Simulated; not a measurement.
Run report: RaSi, geometry relaxation

The run: geometry relaxation of RaSi (Cmcm, 4 atoms in the cell). Method and program: DFT PBEsol, scalar-relativistic, plane waves, PAW, no spin polarisation.

The structure was built on a prototype by a generator; it need not be a known phase. It belongs to a series of runs on one base structure; here: volume 38.486 Å³/atom. Figures and captions count atoms from 1; the log counts them from 0 in places.

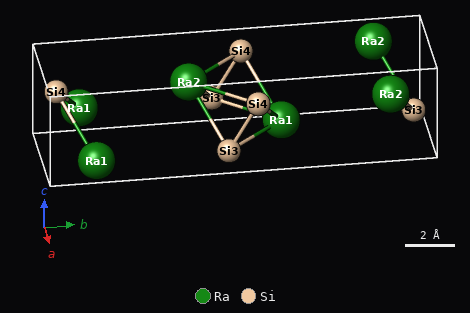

**Figure 1.** The structure as given in the input (ball-and-stick view of the cell 2 times as large as that of the calculation, set on its symmetry axes, seen at an oblique angle; atoms are numbered from 1 in the order of the input).

### Input file
```yaml
crystal:
  lattice:
    - [2.3027240605, -8.0244877514, 0.0]
    - [2.3027240605, 8.0244877514, 0.0]
    - [0.0, 0.0, 4.165574847]
  atoms:
    - { symbol: Ra, position: [0.8801564497, 0.1198435503, 0.25] }
    - { symbol: Ra, position: [0.1198435503, 0.8801564497, 0.75] }
    - { symbol: Si, position: [0.5379018892, 0.4620981108, 0.25] }
    - { symbol: Si, position: [0.4620981108, 0.5379018892, 0.75] }
basis:
  ecutwfc: 600
  ecutrho_ratio: 5
kpoints:
  mp_grid: { grid: [4, 4, 4] }
hamiltonian:
  xc: pbesol
scf:
  occupations: { method: gaussian, width: 0.05 }
output:
  forces: true
  stress: true
  eigenvalues: true
relax:
  f_tol: 0.04
  max_steps: 40
  cell: { stress_tol: 0.4, fix: [volume] }
```

Machine: 4 threads of an x86-64 CPU, shared host.

Command:
```bash
dft run input.yaml --threads 4 --pin off --max-ram 8192MiB --backend cpu --events-out ev --progress --plain --runs-dir out
```

### Output
```
Engine: dft, x86_64-unknown-linux-gnu
Pseudopotentials: kind: paw
Pseudopotential: Ra, paw, valence charge 20, recommended cutoff 540 eV (normal), Ra.paw
Pseudopotential: Si, paw, valence charge 4, recommended cutoff 420 eV (normal), Si.paw
Functional definition: PBEsol
  exchange = pbesol_x
  correlation = pbesol_c
Crystal: 4 atoms, lattice volume = 153.944 Å³
Basis set: ecut = 600 eV, 5133 PW (Γ), exchange–correlation on 150×150×80 points (8 copies of the dense FFT grid, shifted against one another)
Bands: 29, of which v1, the nominal top of the filled ones, is band 24 counted from 1 (23 counted from 0)
Symmetry: 8 space group operations
Space group: Cmcm (ITA 63), of the structure as read, at distance tolerance 5.4e-5 Å
k-points: 21 of 64
Non-local potential: Ra, projectors of the file, l = 0: 3, l = 1: 3, l = 2: 3, l = 3: 3
Non-local potential: Si, projectors of the file, l = 0: 2, l = 1: 2, l = 2: 2
PAW form: soft (Blöchl's): semilocal exchange-correlation on the pseudo side does not see the compensation charge
PAW frozen core: Ra, regenerated for the run's functional, and the local potential with it (the file was generated under x = pbe(κ = 0.804, μ = 0.2195149727645171), c = pbe(β = 0.06672455060314922))
PAW frozen core: Si, regenerated for the run's functional, and the local potential with it (the file was generated under x = pbe(κ = 0.804, μ = 0.2195149727645171), c = pbe(β = 0.06672455060314922))
PAW one-centre angular grid: Ra, 590 points (default); XC on 64 Gauss nodes
PAW one-centre angular grid: Si, 110 points (default); XC on 64 Gauss nodes
Initial density: superposition of atomic densities (chi_scale 0.1, normalization cell, long waves kept (reshape's long-wave potential 0.10 eV rms))
Initial wavefunctions: pseudopotential atomic-orbital guess
Functional: x = pbesol(κ = 0.804, μ = 0.12345679012345678), c = pbesol(β = 0.046)
SCF iter   1: F=—  HF=-31615.183682 eV  |F-HF|=—  |Δ(HF+E_count)|=         —  Δρ=1.81e-2  dr2=2.27e0  ethr=3.10e-3  ⟨swp⟩=8.7  Hψ=3070  notcnv=0
preconditioner: auto → Kerker (q_TF=auto, 2.247 Å⁻¹)  [metal: Δε(μ)=0.028 eV  Ē_g=9.595 eV  σ=0.050 eV  W_gap=0.30  n_scr=30 (ndim 8)  ℏωp=14.7 eV  f_vac=0.000  D(μ)=3.06/eV (n_scr^D=18)]
SCF iter   2: F=—  HF=-31614.981221 eV  |F-HF|=—  |Δ(HF+E_count)|=   2.02e-1  Δρ=1.23e-2  dr2=1.32e0  ethr=3.10e-3  ⟨swp⟩=1.0  Hψ=777  notcnv=0
SCF iter   3: F=—  HF=-31614.745714 eV  |F-HF|=—  |Δ(HF+E_count)|=   2.36e-1  Δρ=2.89e-3  dr2=9.82e-2  ethr=2.74e-3  ⟨swp⟩=2.8  Hψ=795  notcnv=0
SCF iter   4: F=—  HF=-31614.733994 eV  |F-HF|=—  |Δ(HF+E_count)|=   1.17e-2  Δρ=1.14e-3  dr2=3.91e-3  ethr=2.05e-4  ⟨swp⟩=3.0  Hψ=981  notcnv=0  defer=13
SCF iter   5: F=—  HF=-31614.734359 eV  |F-HF|=—  |Δ(HF+E_count)|=   3.66e-4  Δρ=3.18e-4  dr2=5.59e-4  ethr=8.15e-6  ⟨swp⟩=2.0  Hψ=847  notcnv=0  defer=13
SCF iter   6: F=—  HF=-31614.734364 eV  |F-HF|=—  |Δ(HF+E_count)|=   4.40e-6  Δρ=8.75e-5  dr2=1.48e-5  ethr=1.17e-6  ⟨swp⟩=2.0  Hψ=764  notcnv=0  defer=13
SCF iter   7: F=—  HF=-31614.734451 eV  |F-HF|=—  |Δ(HF+E_count)|=   8.72e-5  Δρ=2.37e-5  dr2=1.27e-6  ethr=3.09e-8  ⟨swp⟩=2.6  Hψ=846  notcnv=0  defer=12
SCF iter   8: F=—  HF=-31614.734451 eV  |F-HF|=—  |Δ(HF+E_count)|=   4.90e-7  Δρ=7.54e-6  dr2=1.78e-7  ethr=2.64e-9  ⟨swp⟩=2.0  Hψ=837  notcnv=0  defer=12
SCF iter   9: F=-31614.734451 eV  HF=-31614.734451 eV  |F-HF|=1.53e-9  |Δ(HF+E_count)|=   4.84e-8  Δρ=2.66e-6  dr2=1.72e-8  ethr=2.08e-10  ⟨swp⟩=10.0  Hψ=3088  notcnv=0
SCF 1 converged in 9 iterations: F = -31614.734451 eV  dr2 = 1.72e-8
  greatest PAW one-centre occupation: 0.994 electrons in one spin orbital (limit 2), on the Ra atom at site 1 (counted from 0), in its partial waves of l = 2
relax step   1: F+E_penalty+E_count = -31614.73445138 eV  Δ(F+E_penalty+E_count) = +0.000e0 eV  max|allowed force component| = 2.054e-1 eV/Å  Δτ_max = 0.0000 Å  P = +0.483 GPa  Ω = 153.944 Å³  fix = [volume]  reactions: volume +0.483 GPa  (9 SCF iters, dr2 threshold 1.00e-7 eV, accepted)
Basis set: ecut = 600 eV, 5159 PW (Γ), exchange–correlation on 150×150×80 points (8 copies of the dense FFT grid, shifted against one another)
Initial density: handed on by an earlier stage of this run
Initial wavefunctions: those handed on with the density
iter 1 solved again at ethr=3.52e-4 eV; its pass at ethr=3.10e-3 eV (dr2=1.69e-1 eV) is discarded
SCF iter   1: F=—  HF=-31614.766938 eV  |F-HF|=—  |Δ(HF+E_count)|=         —  Δρ=4.34e-3  dr2=1.78e-1  ethr=3.52e-4  ⟨swp⟩=1.1  Hψ=3579  notcnv=0
preconditioner: auto → Resta (q_TF=auto, 2.247 Å⁻¹)  ε∞=3.5  [insulator: Δε(μ)=0.081 eV  Ē_g=9.242 eV  σ=0.050 eV  W_gap=0.61  n_scr=30 (ndim 8)  ℏωp=14.7 eV  f_vac=0.000  D(μ)=4.28/eV (n_scr^D=30)  ε∞_Penn≈3.5]
SCF iter   2: F=—  HF=-31614.744081 eV  |F-HF|=—  |Δ(HF+E_count)|=   2.29e-2  Δρ=1.88e-3  dr2=7.92e-3  ethr=3.52e-4  ⟨swp⟩=3.0  Hψ=877  notcnv=0
SCF iter   3: F=—  HF=-31614.743114 eV  |F-HF|=—  |Δ(HF+E_count)|=   9.67e-4  Δρ=9.42e-4  dr2=5.58e-4  ethr=1.65e-5  ⟨swp⟩=2.1  Hψ=865  notcnv=0
SCF iter   4: F=—  HF=-31614.743178 eV  |F-HF|=—  |Δ(HF+E_count)|=   6.39e-5  Δρ=1.92e-4  dr2=4.06e-5  ethr=1.16e-6  ⟨swp⟩=2.1  Hψ=880  notcnv=0
SCF iter   5: F=—  HF=-31614.743280 eV  |F-HF|=—  |Δ(HF+E_count)|=   1.02e-4  Δρ=4.63e-5  dr2=7.58e-6  ethr=8.45e-8  ⟨swp⟩=2.8  Hψ=1088  notcnv=0
SCF iter   6: F=—  HF=-31614.743282 eV  |F-HF|=—  |Δ(HF+E_count)|=   1.50e-6  Δρ=1.57e-5  dr2=1.34e-6  ethr=1.58e-8  ⟨swp⟩=2.2  Hψ=767  notcnv=0
SCF iter   7: F=-31614.743282 eV  HF=-31614.743282 eV  |F-HF|=1.23e-9  |Δ(HF+E_count)|=   5.96e-8  Δρ=1.89e-6  dr2=4.85e-9  ethr=8.33e-10  ⟨swp⟩=7.7  Hψ=2739  notcnv=0
SCF 2 converged in 7 iterations: F = -31614.743282 eV  dr2 = 4.85e-9
relax step   2: F+E_penalty+E_count = -31614.74328170 eV  Δ(F+E_penalty+E_count) = -8.830e-3 eV  max|allowed force component| = 1.309e-1 eV/Å  Δτ_max = 0.0855 Å  P = -0.572 GPa  Ω = 153.944 Å³  energy of the carried Pulay correction = -6.946e-19 eV  fix = [volume]  reactions: volume -0.572 GPa  (7 SCF iters, dr2 threshold 4.00e-7 eV, accepted)
Basis set: ecut = 600 eV, 5171 PW (Γ), exchange–correlation on 150×150×80 points (8 copies of the dense FFT grid, shifted against one another)
iter 1 solved again at ethr=4.71e-5 eV; its pass at ethr=3.10e-3 eV (dr2=2.26e-2 eV) is discarded
SCF iter   1: F=—  HF=-31614.752944 eV  |F-HF|=—  |Δ(HF+E_count)|=         —  Δρ=1.45e-3  dr2=2.07e-2  ethr=4.71e-5  ⟨swp⟩=2.0  Hψ=3378  notcnv=0
preconditioner: auto → Resta (q_TF=auto, 2.247 Å⁻¹)  ε∞=3.5  [insulator: Δε(μ)=0.098 eV  Ē_g=9.328 eV  σ=0.050 eV  W_gap=0.62  n_scr=30 (ndim 8)  ℏωp=14.7 eV  f_vac=0.000  D(μ)=1.98/eV (n_scr^D=8)  ε∞_Penn≈3.5]
SCF iter   2: F=—  HF=-31614.749561 eV  |F-HF|=—  |Δ(HF+E_count)|=   3.38e-3  Δρ=6.49e-4  dr2=5.25e-4  ethr=4.32e-5  ⟨swp⟩=2.0  Hψ=717  notcnv=0
SCF iter   3: F=—  HF=-31614.749411 eV  |F-HF|=—  |Δ(HF+E_count)|=   1.50e-4  Δρ=2.68e-4  dr2=1.20e-4  ethr=1.09e-6  ⟨swp⟩=2.3  Hψ=1051  notcnv=0
SCF iter   4: F=—  HF=-31614.749459 eV  |F-HF|=—  |Δ(HF+E_count)|=   4.81e-5  Δρ=4.65e-5  dr2=2.98e-6  ethr=2.51e-7  ⟨swp⟩=2.0  Hψ=797  notcnv=0
SCF iter   5: F=—  HF=-31614.749459 eV  |F-HF|=—  |Δ(HF+E_count)|=   5.17e-8  Δρ=1.58e-5  dr2=4.26e-7  ethr=8.33e-10  ⟨swp⟩=8.3  Hψ=3297  notcnv=0
SCF iter   6: F=-31614.749459 eV  HF=-31614.749459 eV  |F-HF|=1.82e-8  |Δ(HF+E_count)|=   1.14e-7  Δρ=3.87e-6  dr2=3.59e-8  ethr=8.33e-10  ⟨swp⟩=4.1  Hψ=2092  notcnv=0
SCF 3 converged in 6 iterations: F = -31614.749459 eV  dr2 = 3.59e-8
relax step   3: F+E_penalty+E_count = -31614.74945893 eV  Δ(F+E_penalty+E_count) = -6.177e-3 eV  max|allowed force component| = 3.744e-2 eV/Å  Δτ_max = 0.0271 Å  P = -0.336 GPa  Ω = 153.944 Å³  fix = [volume]  reactions: volume -0.336 GPa  (6 SCF iters, dr2 threshold 4.00e-7 eV, accepted)
Initial wavefunctions: pseudopotential atomic-orbital guess (no wavefunctions were taken with the density)
iter 1 solved again at ethr=2.13e-7 eV; its pass at ethr=3.10e-3 eV (dr2=1.02e-4 eV) is discarded
SCF iter   1: F=—  HF=-31614.749366 eV  |F-HF|=—  |Δ(HF+E_count)|=         —  Δρ=4.92e-6  dr2=2.81e-8  ethr=2.13e-7  ⟨swp⟩=3.3  Hψ=4770  notcnv=0
eigensolver tolerance schedule: the retry pair's looser diagonalisation over-reported the residual by 3636.58 of it (diagonalisation noise at 0.33 of the residual, at the tolerance the schedule requests for it); recorded, not acted on — ethr = c·dr2/N_el stays at c = 1.0e-1
preconditioner: auto → Resta (q_TF=auto, 2.247 Å⁻¹)  ε∞=3.5  [insulator: Δε(μ)=0.083 eV  Ē_g=9.307 eV  σ=0.050 eV  W_gap=0.63  n_scr=30 (ndim 8)  ℏωp=14.7 eV  f_vac=0.000  D(μ)=2.13/eV (n_scr^D=8)  ε∞_Penn≈3.5]
SCF iter   2: F=—  HF=-31614.749459 eV  |F-HF|=—  |Δ(HF+E_count)|=   9.37e-5  Δρ=2.53e-6  dr2=8.22e-9  ethr=5.86e-11  ⟨swp⟩=3.7  Hψ=1673  notcnv=0
SCF iter   3: F=-31614.749459 eV  HF=-31614.749459 eV  |F-HF|=2.91e-11  |Δ(HF+E_count)|=   1.55e-8  Δρ=6.62e-7  dr2=8.67e-10  ethr=5.33e-12  ⟨swp⟩=8.2  Hψ=3088  notcnv=0
SCF 4 converged in 3 iterations: F = -31614.749459 eV  dr2 = 8.67e-10
relax step   4: F+E_penalty+E_count = -31614.74945934 eV  Δ(F+E_penalty+E_count) = -4.156e-7 eV  max|allowed force component| = 3.741e-2 eV/Å  Δτ_max = 0.0000 Å  P = -0.336 GPa  Ω = 153.944 Å³  fix = [volume]  reactions: volume -0.336 GPa  stress off target by 2.64e-1 GPa on what of the cell is left free  SCF on the basis re-selected at this cell (its energy is not comparable with the rows above)  (3 SCF iters)
```

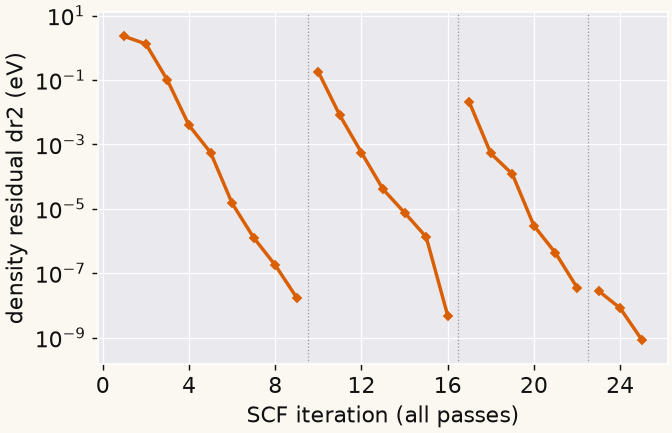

**Figure 2.** Convergence of the self-consistent field: density residual dr2 against the SCF iteration. The dotted lines part the SCF passes of the relaxation: geometry steps, rejected trials and re-solves on a re-selected basis. The passes take 9, 7, 6 and 3 iterations.

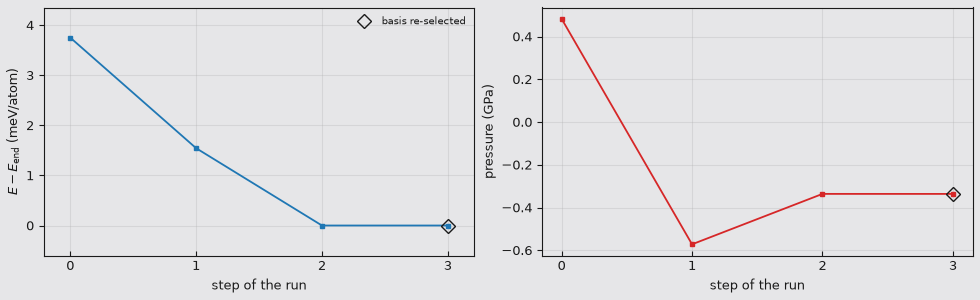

**Figure 3.** Progress of the relaxation, step by step (the first geometry is step 0 here and step 1 in the log).

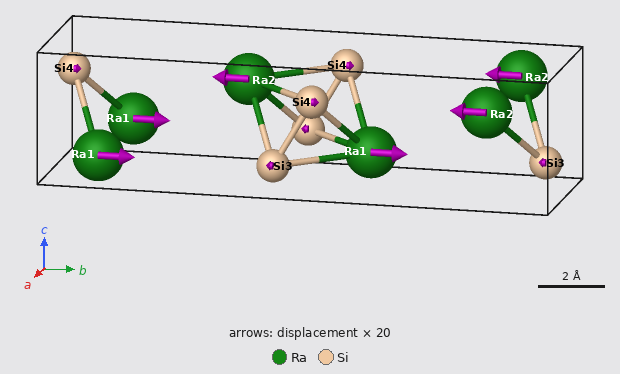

**Figure 4.** The starting structure with the displacements (without the part carried along by the change of the cell) as pink arrows, magnified 20 times (ball-and-stick view of the cell 2 times as large as that of the calculation, set on its symmetry axes, seen slightly off an axis). Over 2 geometry steps the energy falls by 3.8 meV per atom. The largest force component goes from 0.21 to 0.037 eV/Å. The pressure goes from 0.48 to −0.34 GPa. The largest moves relative to the cell, 0.058 Å, are those of Ra1 and Ra2. Largest moves by element: Ra 0.058 Å, Si 0.012 Å. The drawn cell changes at constant volume: a 4.605 → 4.627 Å (+0.5 %), b 16.049 → 15.890 Å (−1.0 %), c 4.166 → 4.188 Å (+0.5 %). Among the contacts that change: Ra1–Si3 3.422 → 3.462 Å, Ra1–Si4 3.372 → 3.399 Å, Si3–Si4 2.412 → 2.427 Å. The space group stays Cmcm (No. 63). A last SCF at the same geometry on a re-selected plane-wave basis shifts the energy by next to nothing (0.0 meV per atom). (Atoms are counted from 1 in the order of the input.)

```
basis re-selected at this cell: Δ(F+E_penalty+E_count) = -4.156e-7 eV, ΔP = -0.000 GPa vs the last step (what re-selecting the basis moved, of the pressure what is left beyond the Pulay correction that the steps carried, after the strain that the cell walked since its last selection, with what the two solves' SCF thresholds leave and, on support functions, any second-order correction that the steps lacked; it is no measure of the basis error at this ecutwfc). This SCF's stress stands 2.64e-1 GPa from its target on what of the cell is left free (relax.cell.stress_tol is 4.00e-1 GPa) and its largest allowed force component is 3.74e-2 eV/Å (relax.f_tol is 4.00e-2 eV/Å): within both
SCF converged after 3 iterations
Free energy (F): -31614.749459 eV
Harris-Foulkes:  -31614.749459 eV  (|F-HF|=2.91e-11)
Internal energy: -31614.746801 eV  (E = F + TS)
E sigma→0 (E₀):  -31614.748130 eV
Entropy (-TS):   -0.002658 eV (-0.665 meV/atom)
Fermi energy:    8.316481 eV
--- Per-component energies (eV) ---
  E_band       = -1186.198467
  E_kinetic    = 729.815251
  E_local      = -6816.952116  (includes V_loc(G=0)·N_el)
  E_nonlocal   = 1028.608507
  E_hartree    = 2602.990972
  E_xc         = -1296.778316
  E_vxc        = -484.432591  (∫ρ·V_xc dr)
  E_paw        = -23517.444198  (= ΣΔE_a)
  E_vpaw       = -849.220854  (= ΣTr[D̂ρ^β])
  E_aug_tail   = 0.000456  (compensation charges beyond the density's cutoff)
  E_ewald      = -4345.486908
  E_core_change = 0.499550  (= ΣΔE_core)
  E_smearing   = -0.002658  (= −TS)
  E_closure    = 0.000000  (closes the sum)
  Σ components = -31614.749459   (vs F -31614.749459, Δ=0.00e0)
--- Forces (eV/Å), atoms counted from 1 ---
  atom   1  Ra     0.00000000    -0.02634643     0.00000000
  atom   2  Ra     0.00000000     0.02634643     0.00000000
  atom   3  Si     0.00000000    -0.03741217     0.00000000
  atom   4  Si     0.00000000     0.03741217     0.00000000
  max |Σ_I F_I| component: 0.00e0 eV/Å
--- Stress (GPa, compression-positive) ---
       -0.254604       0.000000       0.000000
        0.000000      -0.600752       0.000000
        0.000000       0.000000      -0.153429
  P = ⅓ Tr σ = -0.3363 GPa (-3.363 kbar)
--- Band table (eV; the first three rows and the last of 21) ---
  k-point 0: bands = ["-55.7235", "-55.7235", "-55.7197", "-55.7197", "-55.7196", "-55.7196", "-55.7146", "-55.7146", "-55.7101", "-55.7101", "-21.8076", "-21.7878", "-4.1962", "-3.5529", "-3.4965", "-3.4450", "-3.3189", "-3.2145", "-0.7712", "3.4889", "6.0074", "6.4616", "6.6642", "7.6078", "8.6591", "9.2426", "10.0661", "10.7138", "11.2561"]
  k-point 1: bands = ["-55.7235", "-55.7234", "-55.7197", "-55.7197", "-55.7196", "-55.7196", "-55.7144", "-55.7144", "-55.7102", "-55.7102", "-21.7891", "-21.7750", "-4.0732", "-3.7580", "-3.6430", "-3.4917", "-3.4707", "-3.4514", "-0.2345", "3.0273", "5.0253", "6.8388", "7.2429", "8.3018", "8.8567", "9.1885", "9.4867", "10.3848", "11.4759"]
  k-point 2: bands = ["-55.7234", "-55.7234", "-55.7197", "-55.7197", "-55.7196", "-55.7196", "-55.7143", "-55.7143", "-55.7102", "-55.7102", "-21.7663", "-21.7663", "-4.1480", "-4.1480", "-3.6370", "-3.6370", "-3.4170", "-3.4170", "1.1059", "1.1059", "6.3736", "6.3736", "7.4225", "7.4225", "8.4851", "8.4851", "10.5066", "10.5066", "11.1305"]
  k-point 20: bands = ["-55.7234", "-55.7234", "-55.7197", "-55.7197", "-55.7196", "-55.7196", "-55.7143", "-55.7143", "-55.7102", "-55.7102", "-21.7663", "-21.7663", "-4.1955", "-4.1955", "-3.5758", "-3.5758", "-3.4171", "-3.4171", "1.0901", "1.0901", "6.3178", "6.3178", "7.4701", "7.4701", "8.5360", "8.5360", "9.7897", "9.7897", "11.0515"]
--- Relaxed structure (3 steps of the walk, 3 accepted, 1 SCFs on fresh bases) ---
  F+E_penalty+E_count = -31614.74945934 eV   max|allowed force component| = 3.741e-2 eV/Å   (the final SCF, on the basis selected at the relaxed cell)
  cell:  # Å, volume = 153.9445 Å³
    - [2.313346117989734, -7.945191721018635, 0.0]
    - [2.313346117989734, 7.945191721018635, 0.0]
    - [0.0, 0.0, 4.1878311437886]
  atoms:
    - { symbol: Ra, position: [0.8765211262976819, 0.12347887370231814, 0.25] }
    - { symbol: Ra, position: [0.12347887370231814, 0.8765211262976819, 0.7500000000000001] }
    - { symbol: Si, position: [0.5386317377698738, 0.46136826223012617, 0.25] }
    - { symbol: Si, position: [0.46136826223012617, 0.5386317377698738, 0.7500000000000001] }
```

### Trajectory as extended XYZ (Å, eV, eV/Å), 4 frames, from step=1 to step=4
```
4
Lattice="2.3027 -8.0245 0.0000 2.3027 8.0245 0.0000 0.0000 0.0000 4.1656" Properties=species:S:1:pos:R:3:forces:R:3 step=1 energy=-31614.73445 pressure_GPa=0.48
Ra    2.3027   -6.1011    1.0414    0.0000   0.2054   0.0000
Ra    2.3027    6.1011    3.1242    0.0000  -0.2054   0.0000
Si    2.3027   -0.6083    1.0414    0.0000  -0.1222   0.0000
Si    2.3027    0.6083    3.1242    0.0000   0.1222   0.0000
4
Lattice="2.3057 -7.9749 0.0000 2.3057 7.9749 0.0000 0.0000 0.0000 4.1861" Properties=species:S:1:pos:R:3:forces:R:3 step=2 energy=-31614.74328 pressure_GPa=-0.57
Ra    2.3057   -5.9784    1.0465    0.0000  -0.1309   0.0000
Ra    2.3057    5.9784    3.1396    0.0000   0.1309   0.0000
Si    2.3057   -0.6117    1.0465    0.0000  -0.0277   0.0000
Si    2.3057    0.6117    3.1396    0.0000   0.0277   0.0000
4
Lattice="2.3133 -7.9452 0.0000 2.3133 7.9452 0.0000 0.0000 0.0000 4.1878" Properties=species:S:1:pos:R:3:forces:R:3 step=3 energy=-31614.74946 pressure_GPa=-0.34
Ra    2.3133   -5.9831    1.0470    0.0000  -0.0265   0.0000
Ra    2.3133    5.9831    3.1409    0.0000   0.0265   0.0000
Si    2.3133   -0.6139    1.0470    0.0000  -0.0374   0.0000
Si    2.3133    0.6139    3.1409    0.0000   0.0374   0.0000
4
Lattice="2.3133 -7.9452 0.0000 2.3133 7.9452 0.0000 0.0000 0.0000 4.1878" Properties=species:S:1:pos:R:3:forces:R:3 step=4 energy=-31614.74946 pressure_GPa=-0.34
Ra    2.3133   -5.9831    1.0470    0.0000  -0.0263   0.0000
Ra    2.3133    5.9831    3.1409    0.0000   0.0263   0.0000
Si    2.3133   -0.6139    1.0470    0.0000  -0.0374   0.0000
Si    2.3133    0.6139    3.1409    0.0000   0.0374   0.0000
```

### Summary

```tsv
quantity	value
outcome	converged
space group (tolerance 0.01 Å)	Cmcm (63)
electrons treated	48
free energy	−31614.7495 eV
Fermi energy	8.316 eV
gap on the k-point mesh	none (metallic)
pressure	−0.34 GPa
final volume	153.94 Å³
largest force (length of the vector) at the end	0.037 eV/Å
final cell	a = 8.275 Å, b = 8.275 Å, c = 4.188 Å, α = 90.00°, β = 90.00°, γ = 147.53°
wall time	55 s (CPU time 2 min)
peak memory	0.97 GiB
```

### Remarks

Spin–orbit coupling is left out, which matters for Ra.
